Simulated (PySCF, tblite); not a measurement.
# C₆H₁₃PSe: geometry, infrared bands and NMR shifts

Wanted: the infrared bands and NMR shifts of C₆H₁₃PSe (`C=C[P@](C)(=[Se])CCC`), by calculation.

The runs use tblite 0.8.0 and PySCF 2.14.0, with density-fitted response routines of our own; the level of theory stands in each step. All values are computed, except where a source is named. Atoms count from 0, in the outputs and in this text.

## (1) Starting geometry

21 atoms, charge 0, multiplicity 1; geometry from: force field or distance geometry start.

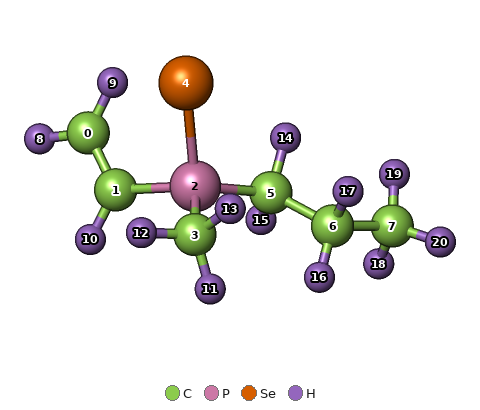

The starting geometry (carbon green, phosphorus pink, selenium orange, hydrogen purple), atoms numbered.

## (2) Geometry optimisation with GFN2-xTB

What the job is given:

```
{"job": {"kind": "relax", "xc": "GFN2-xTB", "basis": "xTB"}, "charge": 0, "multiplicity": 1}
C     -2.477500     1.821700    -1.289400
C     -1.934800     0.621300    -1.358200
P     -0.983600    -0.038000     0.024000
C     -1.356600    -1.717000     0.451600
Se    -1.972700     0.979300     1.636300
C      0.729100     0.405500    -0.013200
C      1.678100    -0.582100     0.589300
C      3.098100    -0.008500     0.465400
H     -3.045100     2.161800    -2.165800
H     -2.377600     2.429800    -0.391700
H     -2.055900     0.021000    -2.251800
H     -0.795600    -2.487500    -0.081500
H     -2.458800    -1.917600     0.293700
H     -1.183300    -1.859200     1.552600
H      0.833900     1.394400     0.538100
H      1.076300     0.632700    -1.030600
H      1.562400    -1.559000     0.126300
H      1.425700    -0.648100     1.683300
H      3.377100    -0.036600    -0.608300
H      3.064700     1.042800     0.773700
H      3.787200    -0.639600     1.055800
```

Started as:

```bash
OMP_NUM_THREADS=1 python probes_run.py task.json out
```

One launch serves the whole session: the jobs run in the order shown.

The log of the run:

```text
step      E/eV     max force
  0    -683.94089    3.528
  1    -684.26947    1.677
  2    -684.38606    1.271
  3    -684.45896    1.184
  4    -684.53540    0.611
  5    -684.57483    0.450
  6    -684.59993    0.438
  7    -684.62652    0.440
  8    -684.65885    0.421
  9    -684.68990    0.373
 10    -684.71282    0.356
 11    -684.73076    0.292
 12    -684.74942    0.311
 13    -684.76635    0.268
 14    -684.78060    0.229
 15    -684.79264    0.258
 16    -684.80423    0.247
 17    -684.81581    0.276
 18    -684.82464    0.183
 19    -684.82978    0.136
 20    -684.83289    0.118
 21    -684.83577    0.135
 22    -684.83878    0.134
 23    -684.84127    0.117
 24    -684.84299    0.094
 25    -684.84433    0.075
 26    -684.84570    0.088
 27    -684.84728    0.116
 28    -684.84893    0.119
 29    -684.85040    0.079
 30    -684.85176    0.087
 31    -684.85334    0.108
 32    -684.85558    0.191
 33    -684.85863    0.233
 34    -684.86203    0.191
 35    -684.86504    0.147
 36    -684.86744    0.133
 37    -684.86949    0.128
 38    -684.87156    0.129
 39    -684.87344    0.087
 40    -684.87502    0.093
 41    -684.87664    0.108
 42    -684.87874    0.158
 43    -684.88126    0.150
 44    -684.88362    0.113
 45    -684.88546    0.107
 46    -684.88690    0.125
 47    -684.88845    0.142
 48    -684.89030    0.088
 49    -684.89136    0.076
 50    -684.89202    0.057
 51    -684.89286    0.078
 52    -684.89381    0.084
 53    -684.89473    0.063
 54    -684.89543    0.060
 55    -684.89608    0.053
 56    -684.89688    0.066
 57    -684.89786    0.076
 58    -684.89898    0.077
 59    -684.90015    0.104
 60    -684.90147    0.093
 61    -684.90320    0.104
 62    -684.90548    0.117
 63    -684.90763    0.098
 64    -684.90915    0.075
 65    -684.91008    0.077
 66    -684.91099    0.080
 67    -684.91212    0.082
 68    -684.91367    0.080
 69    -684.91517    0.084
 70    -684.91670    0.099
 71    -684.91823    0.107
 72    -684.92040    0.100
 73    -684.92276    0.077
 74    -684.92383    0.084
 75    -684.92484    0.059
 76    -684.92564    0.054
 77    -684.92632    0.053
 78    -684.92678    0.047
 79    -684.92718    0.055
 80    -684.92748    0.039
 81    -684.92793    0.041
 82    -684.92822    0.047
 83    -684.92856    0.043
 84    -684.92881    0.045
 85    -684.92909    0.042
 86    -684.92943    0.056
 87    -684.92984    0.056
 88    -684.93021    0.038
 89    -684.93048    0.031
 90    -684.93067    0.032
 91    -684.93087    0.042
 92    -684.93108    0.039
 93    -684.93125    0.030
 94    -684.93138    0.025
 95    -684.93150    0.022
 96    -684.93165    0.028
 97    -684.93180    0.025
 98    -684.93193    0.019
 99    -684.93202    0.017
100    -684.93209    0.021
101    -684.93219    0.029
102    -684.93235    0.031
103    -684.93256    0.034
104    -684.93280    0.042
105    -684.93302    0.042
106    -684.93323    0.032
107    -684.93347    0.035
108    -684.93369    0.032
109    -684.93396    0.035
110    -684.93417    0.024
111    -684.93428    0.026
112    -684.93436    0.022
113    -684.93443    0.021
114    -684.93451    0.017
115    -684.93458    0.014
116    -684.93462    0.012
117    -684.93464    0.011
118    -684.93467    0.010
119    -684.93470    0.009
```

Step by step: (not every step is listed)

```
step  energy from step 0 (eV)  largest force (eV/Å)
   0                   0.0000                3.5281
   1                  -0.3286                1.6765
   2                  -0.4452                1.2710
   3                  -0.5181                1.1841
   4                  -0.5945                0.6114
   5                  -0.6339                0.4503
   6                  -0.6590                0.4382
   7                  -0.6856                0.4396
   8                  -0.7180                0.4209
  18                  -0.8838                0.1833
  28                  -0.9080                0.1186
  38                  -0.9307                0.1289
  48                  -0.9494                0.0877
  58                  -0.9581                0.0768
  68                  -0.9728                0.0801
  78                  -0.9859                0.0466
  88                  -0.9893                0.0380
  98                  -0.9910                0.0194
 108                  -0.9928                0.0320
 114                  -0.9936                0.0170
 115                  -0.9937                0.0144
 116                  -0.9937                0.0121
 117                  -0.9937                0.0114
 118                  -0.9938                0.0100
 119                  -0.9938                0.0092
```

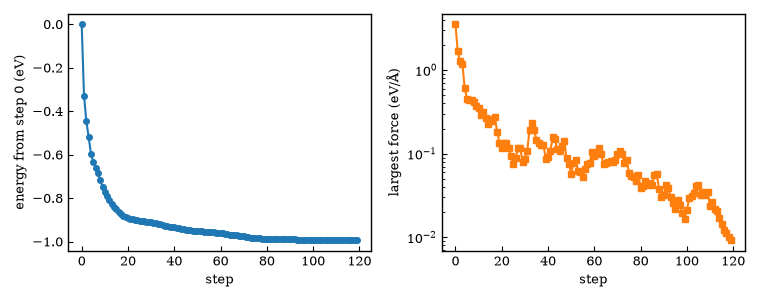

Energy and largest force along the relaxation.

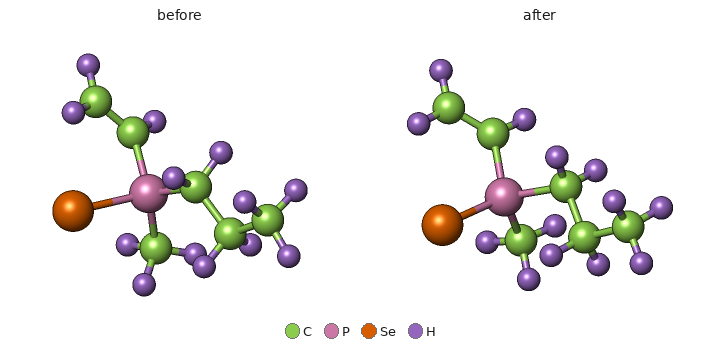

The geometry before (left) and after (right).

Close pairs (by a distance rule), those that changed most:

```
  bond  before (Å)  after (Å)  change (Å)
 P2–C5       1.770      1.846      +0.076
 P2–C3       1.772      1.835      +0.063
P2–Se4       2.148      2.092      -0.056
C5–H14       1.137      1.095      -0.042
C3–H12       1.131      1.090      -0.042
C3–H13       1.124      1.089      -0.035
C6–H17       1.125      1.094      -0.031
 C5–C6       1.496      1.524      +0.028
```

The next job starts from the end point, and lists it.

## (3) Infrared spectrum with GFN2-xTB

What the job is given:

```
{"job": {"kind": "ir", "xc": "GFN2-xTB", "basis": "xTB"}, "charge": 0, "multiplicity": 1}
C     -2.714870     1.765546    -1.154604
C     -1.868497     0.756663    -1.257756
P     -1.015053     0.095380     0.204599
C     -1.413402    -1.695423     0.153566
Se    -1.500565     1.004695     2.024956
C      0.769731     0.226788    -0.248488
C      1.658523    -0.391877     0.824427
C      3.122481    -0.027745     0.614519
H     -3.238025     2.178756    -2.001870
H     -2.910760     2.213816    -0.191504
H     -1.641212     0.275550    -2.200959
H     -1.086832    -2.150980    -0.779152
H     -2.492983    -1.798351     0.260822
H     -0.933177    -2.182316     1.000924
H      0.975863     1.298853    -0.332127
H      0.936301    -0.234738    -1.225420
H      1.545992    -1.478788     0.813133
H      1.331308    -0.029788     1.803179
H      3.465182    -0.358929    -0.364063
H      3.259907     1.049233     0.681578
H      3.741171    -0.499401     1.373769
```

The log of the run:

```text
mode    cm-1     km/mol
  1      51.4      0.04
  2      61.0      0.71
  3      64.5      1.93
  4     113.1      0.21
  5     134.6      1.90
  6     156.4      0.18
  7     173.9      1.08
  8     202.1      0.53
  9     204.6      2.30
 10     237.8      0.20
 11     270.8      3.55
 12     324.9      2.62
 13     378.8      4.11
 14     464.8     18.41
 15     537.4     14.67
 16     686.8     44.74
 17     713.2     33.12
 18     729.2     50.40
 19     774.6     74.95
 20     826.2     42.03
 21     846.4    111.97
 22     869.1     74.15
 23     904.8      7.98
 24     946.3      2.96
 25     971.7     12.60
 26    1000.4     31.78
 27    1003.2     51.37
 28    1082.0      7.59
 29    1108.2     22.69
 30    1205.5      0.46
 31    1208.9      1.87
 32    1217.3     12.19
 33    1267.8      3.24
 34    1302.7     10.07
 35    1338.1      0.59
 36    1375.9     13.68
 37    1412.3      2.70
 38    1416.6      1.67
 39    1426.0      1.12
 40    1432.0      4.12
 41    1481.9      0.00
 42    1500.5      3.18
 43    1502.5      3.04
 44    1659.6      4.19
 45    2932.0     14.34
 46    2939.9     12.28
 47    2960.9     23.27
 48    2971.7     25.55
 49    2995.4      1.46
 50    3000.7      6.52
 51    3009.1      9.23
 52    3024.0     24.94
 53    3026.8     47.80
 54    3037.1     31.15
 55    3044.9     27.47
 56    3069.7      3.74
 57    3108.2     25.01
```

Which atoms move in the most intense modes:

```
cm⁻¹  km/mol                                 atoms
 687    44.7                      C1 27 %, P2 26 %
 729    50.4  H15 21 %, C5 21 %, H14 10 %, P2 10 %
 775    75.0             P2 29 %, C5 19 %, C3 14 %
 826    42.0          H12 20 %, H11 13 %, H16 11 %
 846   112.0  H13 39 %, H11 19 %, C3 16 %, P2 10 %
 869    74.2                    H12 16 %, H11 11 %
1003    51.4                    H15 26 %, H14 20 %
3027    47.8                              H18 88 %
```

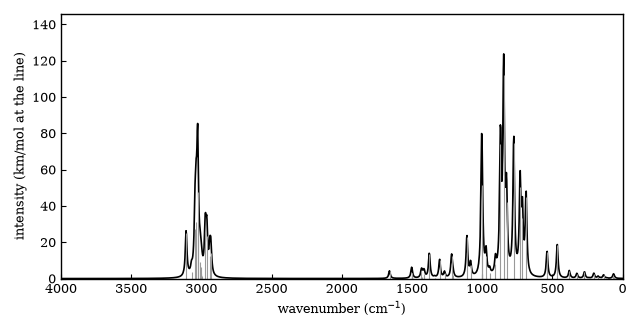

The infrared spectrum from these modes, unscaled. Lines are broadened to a width of 14 cm⁻¹ (Lorentzian).

## (4) Nuclear shieldings: PBE0/pcSseg-1

Same as in step 3 but for these lines:

```diff
@@ -1,2 +1,2 @@
-{"job": {"kind": "ir", "xc": "GFN2-xTB", "basis": "xTB"}, "charge": 0, "multiplicity": 1}
+{"job": {"kind": "nmr", "xc": "PBE0", "basis": "pcSseg-1"}, "charge": 0, "multiplicity": 1}
 C     -2.714870     1.765546    -1.154604
```

Level: GIAO PBE0/pcSseg-1 NMR shielding, non-relativistic, gas phase.

The log of the run:

```text
coarse grid: 76960 points
cycle   1  E = -2978.3059808637  dE = -1.854e-01  |g| = 7.767e-01  |ddm| = 4.215e+00
cycle   2  E = -2978.2964519294  dE =  9.529e-03  |g| = 5.899e-01  |ddm| = 1.438e+00
cycle   3  E = -2978.3664530906  dE = -7.000e-02  |g| = 2.474e-01  |ddm| = 1.053e+00
cycle   4  E = -2978.3812610610  dE = -1.481e-02  |g| = 7.088e-02  |ddm| = 3.693e-01
cycle   5  E = -2978.3824067415  dE = -1.146e-03  |g| = 2.011e-02  |ddm| = 8.915e-02
cycle   6  E = -2978.3825097560  dE = -1.030e-04  |g| = 3.379e-03  |ddm| = 2.190e-02
cycle   7  E = -2978.3825123390  dE = -2.583e-06  |g| = 1.241e-03  |ddm| = 5.469e-03
final grid: 162088 points
cycle   8  E = -2978.3825739958  dE =  4.102e-07  |g| = 1.813e-03  |ddm| = 5.408e-03
cycle   9  E = -2978.3825727851  dE =  1.211e-06  |g| = 2.780e-03  |ddm| = 7.330e-03
cycle  10  E = -2978.3825749760  dE = -2.191e-06  |g| = 2.368e-04  |ddm| = 4.456e-03
cycle  11  E = -2978.3825749873  dE = -1.133e-08  |g| = 5.740e-05  |ddm| = 2.392e-04
cycle  12  E = -2978.3825749882  dE = -9.040e-10  |g| = 7.534e-06  |ddm| = 7.245e-05
converged SCF energy = -2978.3825749882

GIAO shielding tensors (ppm)
atom      isotropic    diamagn.    paramagn.     s11        s22        s33       span
  0 C       41.494     252.596    -211.102    -81.740     30.606    175.616    257.356
  1 C       45.561     264.493    -218.932    -69.281     52.093    153.870    223.151
  2 P      279.841     966.964    -687.122    182.482    236.716    420.326    237.844
  3 C      162.595     255.349     -92.754    143.926    152.726    191.133     47.207
  4 Se    2303.385    3002.403    -699.018   2103.253   2276.860   2530.043    426.790
  5 C      144.023     258.722    -114.700    128.419    137.515    166.135     37.716
  6 C      166.803     249.140     -82.337    159.243    167.805    173.362     14.119
  7 C      168.936     244.824     -75.888    155.973    162.501    188.335     32.362
  8 H       25.028      27.610      -2.582     22.432     24.339     28.313      5.881
  9 H       24.450      31.580      -7.130     20.297     21.471     31.584     11.287
 10 H       25.082      33.270      -8.188     22.468     23.982     28.796      6.329
 11 H       30.229      32.468      -2.240     25.682     26.964     38.039     12.357
 12 H       30.127      29.926       0.202     26.098     28.144     36.140     10.042
 13 H       29.841      31.782      -1.941     26.043     28.591     34.890      8.847
 14 H       30.428      35.155      -4.727     25.992     30.863     34.429      8.437
 15 H       29.811      35.580      -5.769     25.296     29.519     34.619      9.323
 16 H       30.475      33.038      -2.563     24.493     31.633     35.299     10.805
 17 H       29.130      32.382      -3.252     21.750     30.212     35.427     13.677
 18 H       30.706      28.933       1.774     25.910     28.871     37.339     11.429
 19 H       30.738      28.991       1.746     26.166     29.233     36.814     10.647
 20 H       30.275      27.045       3.230     25.267     27.320     38.238     12.971
```

Run time: 62 s. Hardware: 1 thread of Arm Neoverse V2, shared host; peak memory 1.1 GiB.

The references, computed at this level on geometries of the same kind, shield at (ppm): 1H TMS 31.72, 13C TMS 186.9, 31P H3PO4 318.4, 77Se Me2Se 1758. Their shielding less the atom's gives the shift. The references are single molecules in the gas phase, so shifts against H2O, NH3, PH3, H3PO4 or CFCl3 are not on the usual liquid scales and can be off by tens of ppm. Atoms listed in one row are averaged.

```
        atoms                              environment  σ (ppm)  δ (ppm)
           C0                     terminal =CH2 carbon     41.5    145.4
           C1                                alkene CH     45.6    141.4
           C5                      sp3 CH2 bonded to P    144.0     42.9
           C3                methyl carbon bonded to P    162.6     24.3
           C6                                  sp3 CH2    166.8     20.1
           C7                            methyl carbon    168.9     18.0
           H9       hydrogen on a terminal =CH2 carbon    24.45     7.27
           H8       hydrogen on a terminal =CH2 carbon    25.03     6.69
          H10                 hydrogen on an alkene CH    25.08     6.63
          H17                   hydrogen on an sp3 CH2    29.13     2.59
          H15       hydrogen on an sp3 CH2 bonded to P    29.81     1.91
H11, H12, H13  hydrogen on a methyl carbon bonded to P    30.07     1.65
          H14       hydrogen on an sp3 CH2 bonded to P    30.43     1.29
          H16                   hydrogen on an sp3 CH2    30.48     1.24
H18, H19, H20              hydrogen on a methyl carbon    30.57     1.14
           P2             phosphorus bonded to 3 C, Se    279.8     38.5
          Se4                     selenium bonded to P     2303     -545
```

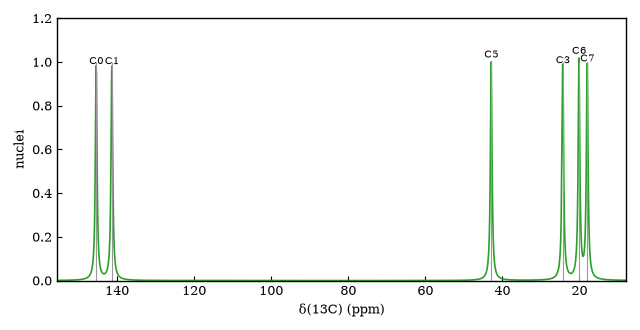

13C lines at the computed shifts, without couplings. Lines are broadened to a width of 0.51 ppm (Lorentzian).

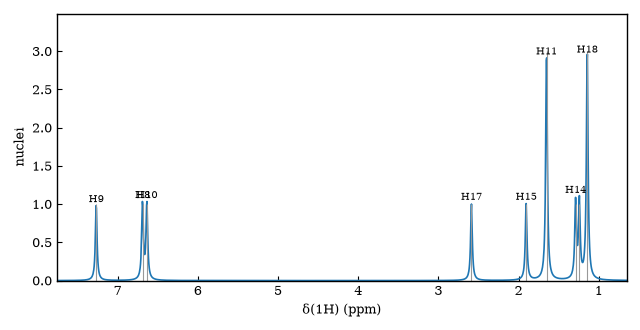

1H lines at the computed shifts, without couplings. Lines are broadened to a width of 0.02 ppm (Lorentzian).

Charges from the same density, by scheme (e):

```
atoms  Mulliken    IAO  Hirshfeld  ESP fit
   C0     -0.07  -0.26      -0.07    -0.26
   C1     -0.40  -0.39      -0.10    -0.12
   P2      0.43   1.02       0.34     0.15
   C3     -0.39  -0.65      -0.16    -0.68
  Se4     -0.44  -0.59      -0.30    -0.30
   C5     -0.38  -0.47      -0.11    -0.40
   C6     -0.28  -0.25      -0.07     0.35
   C7     -0.25  -0.41      -0.11    -0.46
```

Mulliken charges:

C0 -0.07; C1 -0.40; P2 0.43; C3 -0.39; Se4 -0.44; C5 -0.38; C6 -0.28; C7 -0.25; H8 0.13; H9 0.15; H10 0.13; H11 0.14; H12 0.17; H13 0.16; H14 0.16; H15 0.14; H16 0.12; H17 0.15; H18 0.11; H19 0.12; H20 0.12

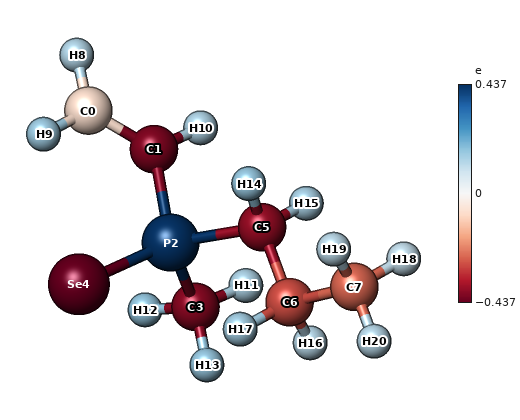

Mulliken charges, as colours on the atoms.

Mayer bond orders: C0–C1 1.97, C1–P2 0.89, P2–C3 0.97, P2–Se4 1.57, P2–C5 0.92, C5–C6 1.02, C6–C7 1.07.

The fields below are evaluated on a grid from the run's orbitals.

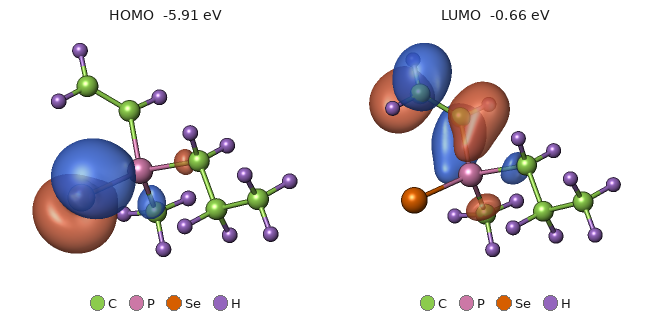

Frontier orbitals at PBE0/pcSseg-1; each surface holds 70 % of the orbital's density, blue and red mark the sign.

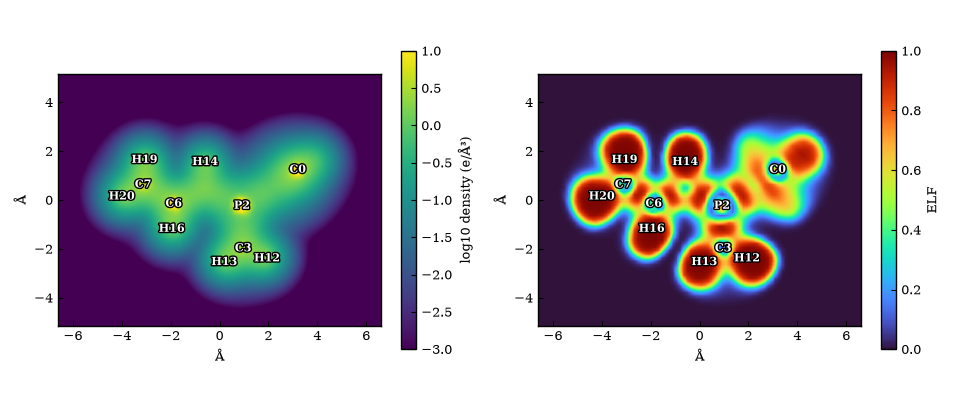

Density (left) and ELF (right) in a plane through or near 11 of the atoms.

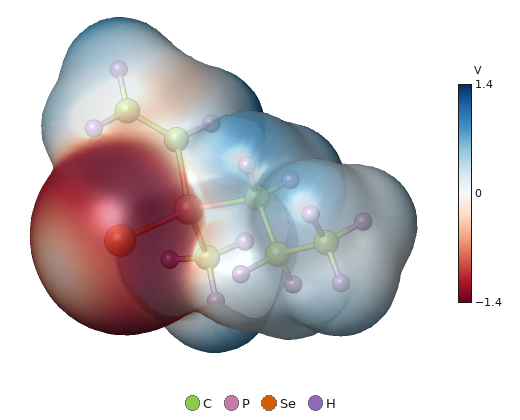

Electrostatic potential on the surface of density 0.002 e/bohr³; red is low, blue high. It runs from -1.40 V near Se4 to 1.29 V near H10.

## (5) Results

```
                                                              quantity                                                     value
                             strongest single infrared mode (GFN2-xTB)                                      846 cm⁻¹, 112 km/mol
                                          zero-point energy (GFN2-xTB)                                            108.2 kcal/mol
                                13C shifts against TMS (PBE0/pcSseg-1)                  145.4, 141.4, 42.9, 24.3, 20.1, 18.0 ppm
1H shifts against TMS (PBE0/pcSseg-1, means over atoms taken as alike)  7.27, 6.69, 6.63, 2.59, 1.91, 1.65, 1.29, 1.24, 1.14 ppm
                              31P shifts against H3PO4 (PBE0/pcSseg-1)                                                  38.5 ppm
                             77Se shifts against Me2Se (PBE0/pcSseg-1)                                                  -545 ppm
                                 surface potential, least and greatest                                        -1.40 V and 1.29 V
```

What this shows: Relaxing lowered the energy by 0.994 eV in 119 steps; the close pair that moved most is P2–C5, from 1.770 to 1.846 Å. No mode is imaginary among the 57: a minimum at this level. The strongest single mode, at 846 cm⁻¹, moves mainly H13, H11 and C3. GFN2-xTB is a fitted tight-binding method: band positions and strengths are rough. Its intensities can rank the bands wrongly. The most deshielded carbon is C0 (terminal =CH2 carbon), at 145.4 ppm: the olefinic region. At PBE0/pcSseg-1: The widest tensor belongs to Se4: span 427 ppm, with a paramagnetic part of -699 ppm. By nearest atom (PBE0/pcSseg-1), the HOMO sits on Se4 82 % and the LUMO on C0, C1 about 29 % each; H8, H9 about 9 % each. Spin-orbit coupling is left out, which matters for shieldings and couplings at and beside the heavy atoms.
